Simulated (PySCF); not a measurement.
NMR shielding calculation of C5H8ClN

System: C5H8ClN.
Method: GIAO OPBE/pcSseg-1 NMR shielding, non-relativistic, gas phase (PySCF 2.14.0).

The geometry comes from this level: GFN2-xTB. It belongs to a series of runs on one base structure; here: OPBE/pcSseg-1; grid level 1; aux def2-qzvpp-jkfit. Figures and captions count atoms from 1; the log counts them from 0 in places.

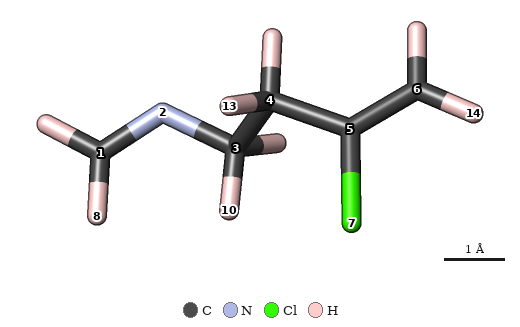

Fig. 1: The structure as given in the input (stick view, seen at a tilt; atoms are numbered from 1 in the order of the input). Bond lengths as drawn: C–C 1.32 to 1.54 Å, C–Cl 1.74 Å, C–H 1.08 to 1.10 Å and C–N 1.25 to 1.43 Å.

Input file
```
{"job": {"kind": "nmr", "xc": "OPBE", "basis": "pcSseg-1", "pop": true, "grid": 1, "scf": {"aux": "def2-qzvpp-jkfit"}}, "charge": 0, "multiplicity": 1}
C      2.962120     0.098127     0.096622
N      1.867998     0.501279     0.546309
C      0.679140    -0.276094     0.365135
C     -0.383996     0.589724    -0.330334
C     -1.698267    -0.115184    -0.407779
C     -2.794952     0.210405     0.251969
Cl    -1.699938    -1.492678    -1.466962
H      3.100825    -0.846147    -0.443941
H      3.839535     0.708735     0.250908
H      0.855056    -1.199589    -0.209131
H      0.313820    -0.543012     1.362055
H     -0.497940     1.516731     0.231455
H     -0.033321     0.832303    -1.336224
H     -3.710423    -0.345750     0.157431
H     -2.804070     1.060747     0.910575
```

The first line tells a small driver script what to run in PySCF; the rest is the geometry in Å.

Launched with:
```bash
OMP_NUM_THREADS=1 python <driver script> task.json out
```

Log
```
final grid: 57112 points
cycle   1  E = -710.0025198923  dE =  6.544e-01  |g| = 4.739e-01  |ddm| = 3.558e+00
cycle   2  E = -709.9055085795  dE =  9.701e-02  |g| = 7.731e-01  |ddm| = 1.322e+00
cycle   3  E = -710.0486698959  dE = -1.432e-01  |g| = 2.515e-01  |ddm| = 9.170e-01
cycle   4  E = -710.0642203825  dE = -1.555e-02  |g| = 3.845e-02  |ddm| = 2.139e-01
cycle   5  E = -710.0644056384  dE = -1.853e-04  |g| = 2.518e-02  |ddm| = 5.535e-02
cycle   6  E = -710.0645601712  dE = -1.545e-04  |g| = 9.410e-03  |ddm| = 3.075e-02
cycle   7  E = -710.0645818675  dE = -2.170e-05  |g| = 2.475e-03  |ddm| = 1.023e-02
cycle   8  E = -710.0645832513  dE = -1.384e-06  |g| = 7.596e-04  |ddm| = 3.171e-03
cycle   9  E = -710.0645834014  dE = -1.501e-07  |g| = 1.471e-04  |ddm| = 9.391e-04
cycle  10  E = -710.0645834065  dE = -5.152e-09  |g| = 4.822e-05  |ddm| = 2.316e-04
cycle  11  E = -710.0645834071  dE = -5.366e-10  |g| = 1.757e-05  |ddm| = 6.979e-05
converged SCF energy = -710.0645834071

GIAO shielding tensors (ppm)
atom      isotropic    diamagn.    paramagn.     s11        s22        s33       span
  0 C       38.972     253.773    -214.801    -50.571     51.134    116.352    166.923
  1 N     -120.626     326.801    -447.427   -474.027   -145.942    258.091    732.118
  2 C      120.168     248.213    -128.045     98.303    107.772    154.430     56.128
  3 C      141.540     246.701    -105.160    126.808    132.323    165.490     38.682
  4 C       40.563     258.012    -217.449    -59.041     71.673    109.059    168.100
  5 C       75.596     250.100    -174.504    -19.244     99.996    146.036    165.280
  6 Cl     681.496    1147.626    -466.130    467.596    621.250    955.641    488.046
  7 H       23.763      30.228      -6.465     20.858     24.259     26.172      5.315
  8 H       24.317      28.133      -3.817     22.845     24.112     25.993      3.147
  9 H       27.971      31.797      -3.826     24.572     29.012     30.328      5.756
 10 H       27.590      30.954      -3.364     25.011     27.408     30.352      5.341
 11 H       28.441      31.823      -3.382     24.906     27.655     32.762      7.856
 12 H       29.463      30.350      -0.887     26.502     28.901     32.985      6.484
 13 H       26.224      28.999      -2.775     23.049     24.284     31.338      8.289
 14 H       26.032      30.775      -4.742     22.933     24.778     30.386      7.453
```

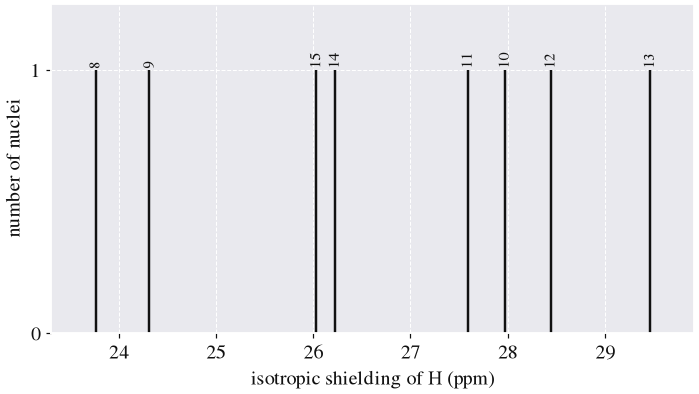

Fig. 2: Isotropic shieldings of the hydrogen nuclei in this fixed geometry, labelled by atom number; shielding grows to the right, so chemical shift grows to the left. The least shielded is H8 (23.8 ppm), the most shielded H13 (29.5 ppm).

Summary

```tsv
quantity	value
outcome	converged
total energy	−710.064583 hartree
HOMO	−5.80 eV
LUMO	−1.39 eV
dipole moment	0.62 D
isotropic shielding, C	39.0 to 141.5 ppm
isotropic shielding, N	−120.6 ppm
isotropic shielding, Cl	681.5 ppm
isotropic shielding, H	23.8 to 29.5 ppm
hardware	1 CPU thread, shared host
wall time	19 s
peak memory	0.65 GiB
```

Settings chosen away from the usual ones: OPBE/pcSseg-1; grid level 1; aux def2-qzvpp-jkfit.

Hardware used: one thread of Arm Neoverse V1. The machine was shared with other jobs.
